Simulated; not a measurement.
## GaP monolayer under uniaxial strain along the armchair direction, normal to a, with the width clamped

Aim: how do the optical modes of GaP monolayer shift and split under this strain?

Program: an electronic-structure code. Level of theory: DFT LDA, scalar-relativistic, plane waves, PAW; PAW set soft_1. Results are calculated unless marked as measured.

## Step 1: The starting structure

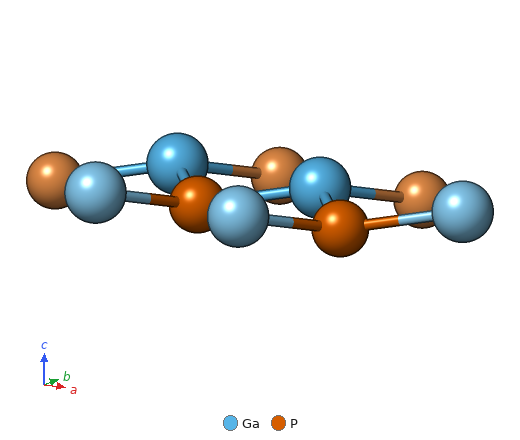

The cell as given, slightly off an axis (gallium blue, phosphorus orange). 2×1×1 cells are drawn. Some periodic images of atoms are drawn too.

The cell holds 2 atoms: 1 Ga and 1 P. Its edges and angles: a = 3.900 Å, b = 3.900 Å, c = 24.600 Å, α = 90.0°, β = 90.0°, γ = 120.0°. Vacuum lies along c. The height across the vacuum is the one that the program set for its solve, not the one typed.

Coordinates:

```cif
data_structure
_symmetry_space_group_name_H-M 'P 1'
_symmetry_Int_Tables_number 1
_cell_length_a 3.9000
_cell_length_b 3.9000
_cell_length_c 24.6000
_cell_angle_alpha 90.000
_cell_angle_beta 90.000
_cell_angle_gamma 120.000
_cell_volume 324.04
loop_
_atom_site_label
_atom_site_type_symbol
_atom_site_fract_x
_atom_site_fract_y
_atom_site_fract_z
_atom_site_occupancy
Ga1 Ga 0.33333 0.66667 0.41463 1
P2 P 0.66667 0.33333 0.39837 1
```

## Step 2: Bringing the structure to rest

The cell and atoms are relaxed, since residual forces and stress would shift the frequencies. The program lengthens the typed cell of 20.0 Å along the normal to 24.6 Å, as its cut-off of the electrostatics needs, and moves no atom.

File input.yaml:

```yaml
crystal:
  lattice:
    - [3.9, 0.0, 0.0]
    - [-1.95, 3.3775, 0.0]
    - [0.0, 0.0, 20.0]
  atoms:
    - { symbol: Ga, position: [0.333333, 0.666667, 0.51] }
    - { symbol: P, position: [0.666667, 0.333333, 0.49] }
  periodic: [true, true, false]
kpoints:
  mp_grid: { grid: [9, 9, 1] }
hamiltonian:
  xc: lda
  pseudopotentials: { kind: paw, paw: { folder: soft_1 }, xc_functional: pbe }
scf:
  occupations: { method: gaussian, width: 0.02 }
output:
  forces: true
  stress: true
  eigenvalues: true
  write_density: true
  write_potential: true
  elf: true
  volumetric_format: npy
relax:
  adjacent_minimum: "off"
  f_tol: 0.005
  max_steps: 80
  cell: { stress_2d_tol: 0.02 }
```

Command:

```console
> dft run input.yaml --threads 4 --pin off --max-ram 16384MiB --backend cpu --events-out ev --progress --plain --runs-dir out
```

Numbers of over 12 decimals in the logs are rounded to 6 here.

The program printed:

```text
Warning: crystal.periodic: the lattice vector that does not repeat stood 0.000° off the slab's normal, 20.000 Å along it as the deck builds it. The run solves the slab on a vector along the normal, 24.600 Å long, with every atom where it was (on the deck's vector they left 19.60 Å outside them, and the widest stretch free of ions among them is 0.40 Å). A fractional position that the run reports is one of the run's ce [...]
Warning: the atoms were moved onto the symmetric positions of the space group found under crystal.symmetry.tolerance 1.0e-5 (fractional; no operation is sought that the atoms, as they stand in a round, miss by more than twice it, and no atom is moved by as much as it), and the run uses the moved positions. Before a round's move an operation carried an atom to 3.90e-6 Å from where it should land, the largest such dist [...]
crystal.periodic: the lattice vector that does not repeat stood 0.000° off the slab's normal, 20.000 Å along it as the deck builds it. The run solves the slab on a vector along the normal, 24.600 Å long, with every atom where it was (on the deck's vector they left 19.60 Å outside them, and the widest stretch free of ions among them is 0.40 Å). A fractional position that the run reports is one of the run's cell, which [...]
Engine: dft, aarch64-unknown-linux-gnu
Pseudopotentials: kind: paw
Pseudopotential: Ga, paw, valence charge 13, recommended cutoff 420 eV (normal), soft_1/Ga.paw
Pseudopotential: P, paw, valence charge 5, recommended cutoff 420 eV (normal), soft_1/P.paw
Functional definition: SPW92
  exchange = slater_x
  correlation = pw_c
Crystal: 2 atoms, lattice volume = 324.037 Å³
Basis set: ecut = 420 eV, 6431 PW (Γ)
Bands: 13, of which v1, the nominal top of the filled ones, is band 9 counted from 1 (8 counted from 0)
Symmetry: 6 space group operations
Space group: P3m1 (ITA 156), of the structure as read, at distance tolerance 6.9e-5 Å
k-points: 12 of 81 (time reversal used)
Non-local potential: Ga, projectors of the file, l = 0: 2, l = 1: 2, l = 2: 3, l = 3: 1
Non-local potential: P, projectors of the file, l = 0: 2, l = 1: 2, l = 2: 1
PAW form: soft (Blöchl's): semilocal exchange-correlation on the pseudo side does not see the compensation charge
PAW frozen core: Ga, regenerated for the run's functional, and the local potential with it (the file was generated under x = pbe(κ = 0.804, μ = 0.219515), c = pbe(β = 0.066725))
PAW frozen core: P, regenerated for the run's functional, and the local potential with it (the file was generated under x = pbe(κ = 0.804, μ = 0.219515), c = pbe(β = 0.066725))
PAW one-centre angular grid: Ga, 590 points (default); XC on 64 Gauss nodes
PAW one-centre angular grid: P, 110 points (default); XC on 64 Gauss nodes
Initial density: superposition of atomic densities (neutral atoms: chi_scale 0, normalization atom)
Initial wavefunctions: pseudopotential atomic-orbital guess
Functional: x = slater, c = lda
SCF iter   1: F=—  HF=-4433.056602 eV  |F-HF|=—  |Δ(HF+E_count)|=         —  Δρ=1.71e-2  dr2=1.60e0  ethr=3.10e-3  ⟨swp⟩=12.1  Hψ=1561  notcnv=0
preconditioner: auto → none  [insulator: Δε(μ)=1.693 eV  Ē_g=14.449 eV  σ=0.020 eV  W_gap=1.00  n_scr=12 (ndim 8)  ℏωp=8.8 eV  f_vac=0.779  D(μ)=0.00/eV (n_scr^D=0)  ε∞_Penn≈1.4]
SCF iter   2: F=—  HF=-4432.766296 eV  |F-HF|=—  |Δ(HF+E_count)|=   2.90e-1  Δρ=9.51e-3  dr2=8.40e-1  ethr=3.10e-3  ⟨swp⟩=4.8  Hψ=533  notcnv=0
SCF iter   3: F=—  HF=-4432.634149 eV  |F-HF|=—  |Δ(HF+E_count)|=   1.32e-1  Δρ=5.07e-3  dr2=1.90e-1  ethr=3.10e-3  ⟨swp⟩=4.9  Hψ=614  notcnv=0
SCF iter   4: F=—  HF=-4432.599335 eV  |F-HF|=—  |Δ(HF+E_count)|=   3.48e-2  Δρ=2.35e-3  dr2=1.44e-2  ethr=1.06e-3  ⟨swp⟩=3.4  Hψ=305  notcnv=0
SCF iter   5: F=—  HF=-4432.596283 eV  |F-HF|=—  |Δ(HF+E_count)|=   3.05e-3  Δρ=7.16e-4  dr2=7.16e-4  ethr=8.02e-5  ⟨swp⟩=3.5  Hψ=374  notcnv=0  defer=2
SCF iter   6: F=—  HF=-4432.596396 eV  |F-HF|=—  |Δ(HF+E_count)|=   1.13e-4  Δρ=1.85e-4  dr2=5.37e-5  ethr=3.98e-6  ⟨swp⟩=3.4  Hψ=360  notcnv=0
SCF iter   7: F=—  HF=-4432.596403 eV  |F-HF|=—  |Δ(HF+E_count)|=   7.21e-6  Δρ=3.77e-5  dr2=1.44e-5  ethr=2.98e-7  ⟨swp⟩=2.8  Hψ=269  notcnv=0
SCF iter   8: F=—  HF=-4432.596400 eV  |F-HF|=—  |Δ(HF+E_count)|=   3.03e-6  Δρ=9.75e-6  dr2=7.74e-7  ethr=7.97e-8  ⟨swp⟩=2.0  Hψ=178  notcnv=0
SCF iter   9: F=-4432.596400 eV  HF=-4432.596400 eV  |F-HF|=5.39e-9  |Δ(HF+E_count)|=   8.83e-8  Δρ=1.54e-6  dr2=7.55e-9  ethr=5.56e-10  ⟨swp⟩=18.1  Hψ=1702  notcnv=0
SCF 1 converged in 9 iterations: F = -4432.596400 eV  dr2 = 7.55e-9
  greatest PAW one-centre occupation: 0.995 electrons in one spin orbital (limit 2), on the Ga atom at site 0 (counted from 0), in its partial waves of l = 2
relax step   1: F+E_penalty+E_count = -4432.59640011 eV  Δ(F+E_penalty+E_count) = +0.000e0 eV  max|allowed force component| = 1.707e-1 eV/Å  Δτ_max = 0.0000 Å  P = -1.987 N/m  Ω = 324.037 Å³  fix = [c, alpha, beta]  reactions: c -0.000 N/m  (9 SCF iters, dr2 threshold 1.00e-7 eV, accepted)
Crystal: 2 atoms, lattice volume = 317.061 Å³
Basis set: ecut = 420 eV, 6275 PW (Γ)
Initial density: handed on by an earlier stage of this run
Initial wavefunctions: those handed on with the density
iter 1 solved again at ethr=1.50e-5 eV; its pass at ethr=3.10e-3 eV (dr2=2.70e-3 eV) is discarded
SCF iter   1: F=—  HF=-4432.624643 eV  |F-HF|=—  |Δ(HF+E_count)|=         —  Δρ=6.79e-4  dr2=2.79e-3  ethr=1.50e-5  ⟨swp⟩=3.2  Hψ=1401  notcnv=0
preconditioner: auto → none  [insulator: Δε(μ)=1.694 eV  Ē_g=14.787 eV  σ=0.020 eV  W_gap=1.00  n_scr=12 (ndim 8)  ℏωp=8.8 eV  f_vac=0.796  D(μ)=0.00/eV (n_scr^D=0)  ε∞_Penn≈1.4]
SCF iter   2: F=—  HF=-4432.623713 eV  |F-HF|=—  |Δ(HF+E_count)|=   9.31e-4  Δρ=2.89e-4  dr2=6.32e-4  ethr=1.50e-5  ⟨swp⟩=3.2  Hψ=296  notcnv=0  defer=1
SCF iter   3: F=—  HF=-4432.623659 eV  |F-HF|=—  |Δ(HF+E_count)|=   5.40e-5  Δρ=1.55e-4  dr2=4.47e-4  ethr=3.51e-6  ⟨swp⟩=2.8  Hψ=291  notcnv=0
SCF iter   4: F=—  HF=-4432.623568 eV  |F-HF|=—  |Δ(HF+E_count)|=   9.01e-5  Δρ=6.25e-5  dr2=1.03e-5  ethr=2.48e-6  ⟨swp⟩=2.2  Hψ=203  notcnv=0
SCF iter   5: F=—  HF=-4432.623573 eV  |F-HF|=—  |Δ(HF+E_count)|=   4.29e-6  Δρ=2.16e-5  dr2=1.32e-6  ethr=5.72e-8  ⟨swp⟩=2.7  Hψ=283  notcnv=0
SCF iter   6: F=-4432.623572 eV  HF=-4432.623573 eV  |F-HF|=4.21e-8  |Δ(HF+E_count)|=   2.50e-7  Δρ=6.29e-6  dr2=9.33e-8  ethr=1.11e-9  ⟨swp⟩=18.2  Hψ=1643  notcnv=0
SCF 2 converged in 6 iterations: F = -4432.623572 eV  dr2 = 9.33e-8
relax step   2: F+E_penalty+E_count = -4432.62357246 eV  Δ(F+E_penalty+E_count) = -2.717e-2 eV  max|allowed force component| = 1.191e-1 eV/Å  Δτ_max = 0.0012 Å  P = -1.005 N/m  Ω = 317.061 Å³  energy of the carried Pulay correction = +1.020e-4 eV  fix = [c, alpha, beta]  reactions: c -0.000 N/m  (6 SCF iters, dr2 threshold 2.00e-7 eV, accepted)
Crystal: 2 atoms, lattice volume = 310.414 Å³
Basis set: ecut = 420 eV, 6083 PW (Γ)
iter 1 solved again at ethr=1.59e-5 eV; its pass at ethr=3.10e-3 eV (dr2=2.86e-3 eV) is discarded
SCF iter   1: F=—  HF=-4432.633741 eV  |F-HF|=—  |Δ(HF+E_count)|=         —  Δρ=7.81e-4  dr2=2.91e-3  ethr=1.59e-5  ⟨swp⟩=3.2  Hψ=1446  notcnv=0
preconditioner: auto → none  [insulator: Δε(μ)=1.933 eV  Ē_g=14.883 eV  σ=0.020 eV  W_gap=1.00  n_scr=12 (ndim 8)  ℏωp=8.9 eV  f_vac=0.797  D(μ)=0.00/eV (n_scr^D=0)  ε∞_Penn≈1.4]
SCF iter   2: F=—  HF=-4432.632715 eV  |F-HF|=—  |Δ(HF+E_count)|=   1.03e-3  Δρ=3.02e-4  dr2=3.80e-4  ethr=1.59e-5  ⟨swp⟩=3.1  Hψ=296  notcnv=0
SCF iter   3: F=—  HF=-4432.632692 eV  |F-HF|=—  |Δ(HF+E_count)|=   2.32e-5  Δρ=1.45e-4  dr2=2.91e-4  ethr=2.11e-6  ⟨swp⟩=2.6  Hψ=263  notcnv=0
SCF iter   4: F=—  HF=-4432.632643 eV  |F-HF|=—  |Δ(HF+E_count)|=   4.94e-5  Δρ=7.22e-5  dr2=2.56e-5  ethr=1.61e-6  ⟨swp⟩=2.3  Hψ=215  notcnv=0
SCF iter   5: F=—  HF=-4432.632644 eV  |F-HF|=—  |Δ(HF+E_count)|=   1.15e-6  Δρ=2.63e-5  dr2=1.32e-6  ethr=1.42e-7  ⟨swp⟩=3.0  Hψ=244  notcnv=0
SCF iter   6: F=-4432.632644 eV  HF=-4432.632644 eV  |F-HF|=3.45e-8  |Δ(HF+E_count)|=   2.88e-7  Δρ=3.95e-6  dr2=3.02e-8  ethr=1.11e-9  ⟨swp⟩=17.8  Hψ=1644  notcnv=0
SCF 3 converged in 6 iterations: F = -4432.632644 eV  dr2 = 3.02e-8
relax step   3: F+E_penalty+E_count = -4432.63264425 eV  Δ(F+E_penalty+E_count) = -9.072e-3 eV  max|allowed force component| = 3.248e-2 eV/Å  Δτ_max = 0.0095 Å  P = +0.144 N/m  Ω = 310.414 Å³  energy of the carried Pulay correction = +2.013e-4 eV  fix = [c, alpha, beta]  reactions: c +0.000 N/m  (6 SCF iters, dr2 threshold 2.00e-7 eV, accepted)
[...]
relax step   4: F+E_penalty+E_count = -4432.63280960 eV  Δ(F+E_penalty+E_count) = -1.654e-4 eV  max|allowed force component| = 2.926e-2 eV/Å  Δτ_max = 0.0373 Å  P = -0.046 N/m  Ω = 312.903 Å³  energy of the carried Pulay correction = +1.639e-4 eV  fix = [c, alpha, beta]  reactions: c -0.000 N/m  (6 SCF iters, dr2 threshold 6.60e-8 eV, accepted)
[...]
relax step   5: F+E_penalty+E_count = -4432.63346559 eV  Δ(F+E_penalty+E_count) = -6.560e-4 eV  max|allowed force component| = 1.257e-3 eV/Å  Δτ_max = 0.0182 Å  P = -0.008 N/m  Ω = 312.042 Å³  energy of the carried Pulay correction = +1.768e-4 eV  fix = [c, alpha, beta]  reactions: c -0.000 N/m  (6 SCF iters, dr2 threshold 5.35e-8 eV, accepted)
Initial wavefunctions: pseudopotential atomic-orbital guess (no wavefunctions were taken with the density)
iter 1 solved again at ethr=2.63e-6 eV; its pass at ethr=3.10e-3 eV (dr2=4.74e-4 eV) is discarded
SCF iter   1: F=—  HF=-4432.633294 eV  |F-HF|=—  |Δ(HF+E_count)|=         —  Δρ=1.32e-5  dr2=1.59e-7  ethr=2.63e-6  ⟨swp⟩=4.2  Hψ=2110  notcnv=0
eigensolver tolerance schedule: the retry pair's looser diagonalisation over-reported the residual by 2973.89 of it (diagonalisation noise at an unbounded share of the residual, at the tolerance the schedule requests for it); recorded, not acted on — ethr = c·dr2/N_el stays at c = 1.0e-1
preconditioner: auto → none  [insulator: Δε(μ)=1.834 eV  Ē_g=14.891 eV  σ=0.020 eV  W_gap=1.00  n_scr=12 (ndim 8)  ℏωp=8.9 eV  f_vac=0.799  D(μ)=0.00/eV (n_scr^D=0)  ε∞_Penn≈1.4]
SCF iter   2: F=—  HF=-4432.633299 eV  |F-HF|=—  |Δ(HF+E_count)|=   4.73e-6  Δρ=9.86e-6  dr2=1.26e-7  ethr=8.85e-10  ⟨swp⟩=5.6  Hψ=517  notcnv=0
SCF iter   3: F=—  HF=-4432.633299 eV  |F-HF|=—  |Δ(HF+E_count)|=   2.54e-8  Δρ=2.50e-6  dr2=3.80e-8  ethr=7.01e-10  ⟨swp⟩=2.0  Hψ=264  notcnv=0
SCF iter   4: F=—  HF=-4432.633299 eV  |F-HF|=—  |Δ(HF+E_count)|=   2.37e-8  Δρ=6.39e-7  dr2=4.91e-9  ethr=2.11e-10  ⟨swp⟩=2.8  Hψ=280  notcnv=0
SCF iter   5: F=—  HF=-4432.633299 eV  |F-HF|=—  |Δ(HF+E_count)|=   1.00e-9  Δρ=3.24e-7  dr2=6.78e-10  ethr=2.73e-11  ⟨swp⟩=2.9  Hψ=284  notcnv=0
SCF iter   6: F=—  HF=-4432.633299 eV  |F-HF|=—  |Δ(HF+E_count)|=  1.36e-10  Δρ=1.20e-7  dr2=2.50e-11  ethr=3.77e-12  ⟨swp⟩=2.8  Hψ=236  notcnv=0
SCF iter   7: F=-4432.633299 eV  HF=-4432.633299 eV  |F-HF|=1.36e-11  |Δ(HF+E_count)|=  9.09e-13  Δρ=2.43e-8  dr2=6.40e-13  ethr=1.00e-12  ⟨swp⟩=9.2  Hψ=1158  notcnv=0
SCF 6 converged in 7 iterations: F = -4432.633299 eV  dr2 = 6.40e-13
relax step   6: F+E_penalty+E_count = -4432.63329873 eV  Δ(F+E_penalty+E_count) = +1.669e-4 eV  max|allowed force component| = 1.332e-3 eV/Å  Δτ_max = 0.0000 Å  P = -0.009 N/m  Ω = 312.042 Å³  fix = [c, alpha, beta]  reactions: c -0.000 N/m  stress off target by 8.98e-3 N/m on what of the cell is left free  SCF on the basis re-selected at this cell (its energy is not comparable with the rows above)  (7 SCF iters)
basis re-selected at this cell: Δ(F+E_penalty+E_count) = +1.669e-4 eV, ΔP = -0.001 N/m vs the last step (what re-selecting the basis moved, of the pressure what is left beyond the Pulay correction that the steps carried, after the strain that the cell walked since its last selection, with what the two solves' SCF thresholds leave and, on support functions, any second-order correction that the steps lacked; it is no m [...]
WARN: The output density's exchange-correlation potential varies sharply where the density is thin. Do not read a vacuum level from v_tot or v_xc, or from such a field of the output density. On a cell that repeats whose density bears no net charge and no dipole along the vacuum's axis use v_es (v_loc + v_h of the components); under efield.dipole_correction with no amplitude use v_es + v_field, which holds any externa [...]
SCF converged after 7 iterations
Free energy (F): -4432.633299 eV
Harris-Foulkes:  -4432.633299 eV  (|F-HF|=1.36e-11)
Internal energy: -4432.633299 eV  (E = F + TS)
E sigma→0 (E₀):  -4432.633299 eV
Fermi energy:    -4.630634 eV
--- Per-component energies (eV) ---
  E_band       = -282.198432
  E_kinetic    = 180.230706
  E_local      = -14423.891357  (includes V_loc(G=0)·N_el)
  E_nonlocal   = -58.244399
  E_hartree    = 7276.108373
  E_xc         = -134.521545
  E_vxc        = -116.664664  (∫ρ·V_xc dr)
  E_paw        = -2443.440863  (= ΣΔE_a)
  E_vpaw       = -415.845218  (= ΣTr[D̂ρ^β])
  E_aug_tail   = -0.000218  (compensation charges beyond the density's cutoff)
  E_ewald      = 5169.280172
  E_core_change = 1.845833  (= ΣΔE_core)
  E_smearing   = -0.000000  (= −TS)
  E_closure    = 0.000000  (closes the sum)
  Σ components = -4432.633299   (vs F -4432.633299, Δ=0.00e0)
--- Forces (eV/Å), atoms counted from 1 ---
  atom   1  Ga     0.00000000     0.00000000     0.00122474
  atom   2  P      0.00000000     0.00000000    -0.00143864
  max |Σ_I F_I| component: 2.14e-4 eV/Å
--- 2D stress c σ (N/m, compression-positive) ---
       -0.008981       0.000000      -0.000000
        0.000000      -0.008981       0.000000
       -0.000000       0.000000      -0.000000
  P = ½ c Tr σ = -0.0090 N/m
--- Band table (eV; the first three rows and the last of 12) ---
  k-point 0: bands = [... 5 lower, -16.8265, -7.9780, -6.0371, -6.0371, -3.7139, -1.6550, -0.7398, -0.7398]
  k-point 1: bands = [... 5 lower, -16.6950, -7.9057, -7.1264, -6.2946, -2.8851, -1.5239 (-1.5239°), -0.7520, -0.2089]
  k-point 2: bands = [... 5 lower, -16.3074, -9.0735, -7.3307, -6.8231, -2.6747, -1.5075 (-1.5075°), -0.0722, 0.3867]
  k-point 11: bands = [... 5 lower, -14.5994, -12.0022, -9.4311, -5.5475, -3.4153, 0.1236, 0.7329, 2.0557]
  ° read free of the cell's end (the report's vacuum.weakly_bound_levels)
--- Relaxed structure (5 steps of the walk, 5 accepted, 1 SCFs on fresh bases) ---
  F+E_penalty+E_count = -4432.63329873 eV   max|allowed force component| = 1.332e-3 eV/Å   (the final SCF, on the basis selected at the relaxed cell)
  cell:  # Å, volume = 312.0419 Å³
    - [3.827133, 0, 0]
    - [-1.913567, 3.314394, 0]
    - [0, 0, 24.6]
  atoms:
    - { symbol: Ga, position: [0.333333, 0.666667, 0.413422] }
    - { symbol: P, position: [0.666667, 0.333333, 0.399586] }
```

Run time: 9.4 s. Hardware: 4 threads of Arm Neoverse V2, shared host; peak memory 0.52 GiB.

The steps of the relaxation:

| step | energy less that of the first step (eV) | largest force component (eV/Å) | volume (Å³) |
| --- | --- | --- | --- |
| 1 | 0.0000 | 0.1707 | 324.04 |
| 2 | -0.0272 | 0.1191 | 317.06 |
| 3 | -0.0362 | 0.0325 | 310.41 |
| 4 | -0.0364 | 0.0293 | 312.90 |
| 5 | -0.0371 | 0.0013 | 312.04 |
| 6* | -0.0369 | 0.0013 | 312.04 |

Relaxation steps marked * repeat the geometry before them on a plane-wave basis chosen anew for their cell, so energy and pressure can jump there.

The run keeps the 6 symmetry operations that it works with, so distortions that break them were not tested.

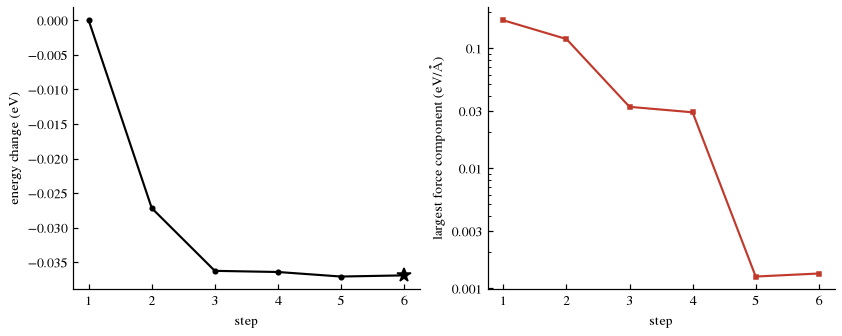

Energy and largest force along the relaxation. Stars mark steps on a basis chosen anew.

| cell as run | before | after | change |
| --- | --- | --- | --- |
| a (Å) | 3.900 | 3.827 | -1.9 % |
| b (Å) | 3.900 | 3.827 | -1.9 % |

The atoms that moved most (Å, along periodic axes as changes of fractional coordinates times the final cell, across vacuum about the mean position):

| atom | dx | dy | dz | length |
| --- | --- | --- | --- | --- |
| Ga1 | 0.000 | 0.000 | -0.030 | 0.030 |
| P2 | 0.000 | 0.000 | 0.030 | 0.030 |

The relaxed structure:

```xyz
2
Lattice="3.8271 0.0000 0.0000 -1.9136 3.3144 0.0000 0.0000 0.0000 24.6000" Properties=species:S:1:pos:R:3
Ga    0.0000    2.2096   10.1702
P     1.9136    1.1048    9.8298
```

Numbers from this step:

```
gap on the k-mesh : 1.834 eV
area per atom     : 6.342 Å²
```

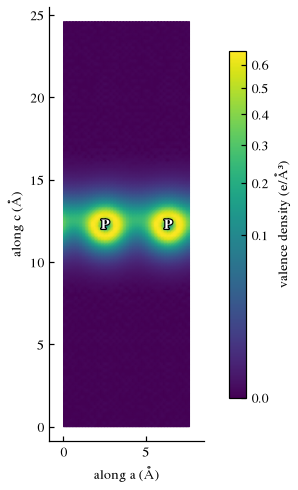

Valence density in the ac plane at fractional y = 0.333, with atoms of P within 0.2 Å of it. It is the smooth field of the valence electrons, not physical close to the nuclei. The colour scale is stretched toward low values.

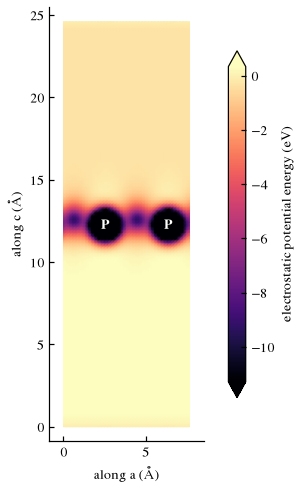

Electrostatic potential energy in the ac plane at fractional y = 0.333, with atoms of P within 0.2 Å of it. With pseudopotentials it is smooth inside the atoms' cores, unlike the true potential.

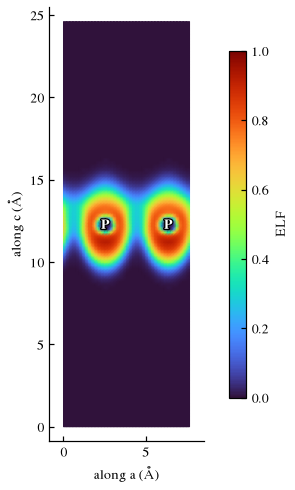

ELF in the ac plane at fractional y = 0.333, with atoms of P within 0.2 Å of it. It is the smooth field of the valence electrons, not physical close to the nuclei.

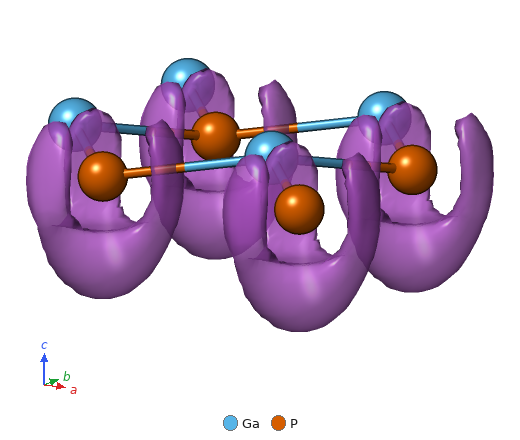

Surface of ELF = 0.84. 2×2×1 cells are drawn.

The relaxation ends with a largest force component of 0.0013 eV/Å.

(Continued in part 2 of 2.)

[Logs are printed without paths, hosts, clocks, repeated set-up lines and the standing remarks that a program may print on its own settings, such as how far it seeks lower states.]

[Hosts, paths, dates, database ids (printed as entryN), source tags and the programs' standing remarks are cut or masked in the printed files.]
